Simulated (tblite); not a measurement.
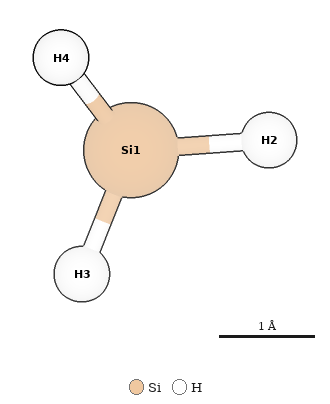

Figure 1. The input geometry (ball-and-stick view, seen at a tilt; atoms are numbered from 1 in the order of the input). Bond lengths as drawn: H–Si 1.41 to 1.46 Å.

# Geometry relaxation, with input and output: SiH₃

System: SiH₃, multiplicity 2, SMILES [SiH3].
Method: GFN2-xTB geometry optimisation, gas phase (tblite 0.8.0).

**What the program printed**
```
step      E/eV     max force
  0     -86.77631    1.142
  1     -86.80451    0.381
  2     -86.81018    0.175
  3     -86.81141    0.111
  4     -86.81171    0.052
  5     -86.81177    0.032
  6     -86.81185    0.044
  7     -86.81198    0.058
  8     -86.81211    0.055
  9     -86.81217    0.026
 10     -86.81218    0.004
```

**Trajectory as extended XYZ (Å, eV, eV/Å), 11 frames, from step=0 to step=10**
```
4
Properties=species:S:1:pos:R:3:forces:R:3 step=0 energy=-86.77631
Si    0.0367   -0.4222   -0.6010   -0.4330  -1.0460   0.1480
H     0.1017   -1.7350    0.0306   -0.0040   0.1720  -0.0820
H     0.1239    0.6803    0.2657    0.0710   0.8080   0.6310
H     0.6831   -0.3120   -1.8537    0.3660   0.0660  -0.6960
4
Properties=species:S:1:pos:R:3:forces:R:3 step=1 energy=-86.80451
Si    0.0305   -0.4371   -0.5989   -0.2290  -0.1990   0.0250
H     0.1016   -1.7325    0.0294    0.0180  -0.1230   0.0600
H     0.1250    0.6918    0.2747    0.0330   0.2960   0.2370
H     0.6883   -0.3111   -1.8636    0.1780   0.0250  -0.3210
4
Properties=species:S:1:pos:R:3:forces:R:3 step=2 energy=-86.81018
Si    0.0254   -0.4422   -0.5983   -0.1030   0.0840  -0.0530
H     0.1020   -1.7349    0.0306    0.0250  -0.1560   0.0770
H     0.1257    0.6987    0.2802    0.0170   0.0730   0.0690
H     0.6924   -0.3105   -1.8710    0.0620  -0.0010  -0.0920
4
Properties=species:S:1:pos:R:3:forces:R:3 step=3 energy=-86.81141
Si    0.0222   -0.4421   -0.5991   -0.0510   0.0890  -0.0420
H     0.1025   -1.7382    0.0322    0.0220  -0.0750   0.0380
H     0.1262    0.7018    0.2829    0.0110  -0.0050   0.0090
H     0.6945   -0.3104   -1.8745    0.0180  -0.0090  -0.0050
4
Properties=species:S:1:pos:R:3:forces:R:3 step=4 energy=-86.81171
Si    0.0203   -0.4409   -0.6000   -0.0330   0.0350  -0.0190
H     0.1031   -1.7403    0.0333    0.0170  -0.0040   0.0040
H     0.1266    0.7028    0.2840    0.0110  -0.0210  -0.0050
H     0.6955   -0.3105   -1.8756    0.0050  -0.0100   0.0200
4
Properties=species:S:1:pos:R:3:forces:R:3 step=5 energy=-86.81177
Si    0.0194   -0.4401   -0.6005   -0.0310   0.0040  -0.0090
H     0.1034   -1.7407    0.0335    0.0150   0.0200  -0.0080
H     0.1268    0.7026    0.2841    0.0110  -0.0160  -0.0020
H     0.6957   -0.3107   -1.8755    0.0060  -0.0090   0.0190
4
Properties=species:S:1:pos:R:3:forces:R:3 step=6 energy=-86.81185
Si    0.0177   -0.4393   -0.6012   -0.0280  -0.0260   0.0010
H     0.1042   -1.7406    0.0336    0.0110   0.0390  -0.0170
H     0.1273    0.7021    0.2842    0.0100  -0.0060   0.0030
H     0.6962   -0.3111   -1.8750    0.0070  -0.0070   0.0120
4
Properties=species:S:1:pos:R:3:forces:R:3 step=7 energy=-86.81198
Si    0.0142   -0.4382   -0.6024   -0.0220  -0.0520   0.0100
H     0.1057   -1.7398    0.0334    0.0060   0.0500  -0.0230
H     0.1284    0.7010    0.2844    0.0080   0.0050   0.0090
H     0.6971   -0.3119   -1.8738    0.0070  -0.0030   0.0040
4
Properties=species:S:1:pos:R:3:forces:R:3 step=8 energy=-86.81211
Si    0.0096   -0.4376   -0.6037   -0.0100  -0.0530   0.0130
H     0.1077   -1.7381    0.0328    0.0000   0.0410  -0.0190
H     0.1299    0.6998    0.2847    0.0040   0.0110   0.0090
H     0.6982   -0.3130   -1.8722    0.0050   0.0000  -0.0030
4
Properties=species:S:1:pos:R:3:forces:R:3 step=9 energy=-86.81217
Si    0.0070   -0.4378   -0.6043   -0.0010  -0.0250   0.0070
H     0.1088   -1.7367    0.0323   -0.0020   0.0160  -0.0080
H     0.1308    0.6991    0.2850    0.0010   0.0070   0.0040
H     0.6989   -0.3136   -1.8713    0.0020   0.0020  -0.0030
4
Properties=species:S:1:pos:R:3:forces:R:3 step=10 energy=-86.81218
Si    0.0068   -0.4382   -0.6043    0.0000  -0.0040   0.0010
H     0.1088   -1.7363    0.0321   -0.0010   0.0010  -0.0010
H     0.1308    0.6992    0.2850    0.0000   0.0020   0.0000
H     0.6990   -0.3136   -1.8713    0.0000   0.0010  -0.0010
```

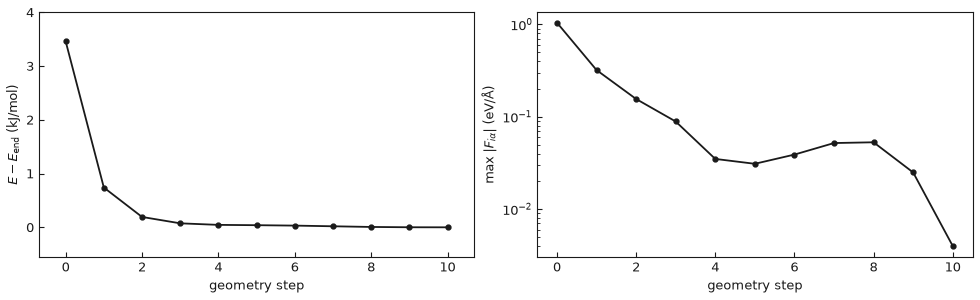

Figure 2. Progress of the relaxation, step by step (steps are counted from 0).

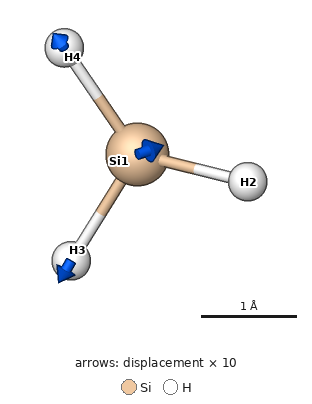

Figure 3. The starting structure with the displacements as blue arrows, magnified 10 times (ball-and-stick view, seen at a tilt). The two geometries are laid on each other by the best rigid fit. The atom that moves furthest after the best rigid fit is Si1 (0.034 Å). Largest moves by element: Si 0.034 Å, H 0.028 Å. Distances before and after: Si1–H3 1.405 → 1.449 Å, Si1–H2 1.458 → 1.449 Å. After 10 geometry steps the energy has fallen by 3.46 kJ/mol. Largest force component: 1 eV/Å at the start, 0.004 eV/Å at the end. (Atoms are counted from 1 in the order of the input.)

This output came from the following input.

**The input**
```
{"job": {"kind": "relax", "xc": "GFN2-xTB", "basis": "xTB"}, "charge": 0, "multiplicity": 2}
Si     0.036720    -0.422183    -0.601029
H      0.101660    -1.734978     0.030610
H      0.123949     0.680275     0.265723
H      0.683081    -0.312037    -1.853699
```

The first line tells a small driver script what to run in tblite; the rest is the geometry in Å.

Run as:
```bash
OMP_NUM_THREADS=1 python <driver script> task.json out
```

**Summary**

| quantity | value |
| --- | --- |
| outcome | converged |
| total energy | −86.8122 eV |
| hardware | 1 CPU thread, shared host |
| peak memory | 0.18 GiB |

The GFN2-xTB geometry optimisation behind this (4 atoms in its input) took 0.07 s of wall time on one thread of AMD EPYC 9R45. The machine was shared, so the time is rough.
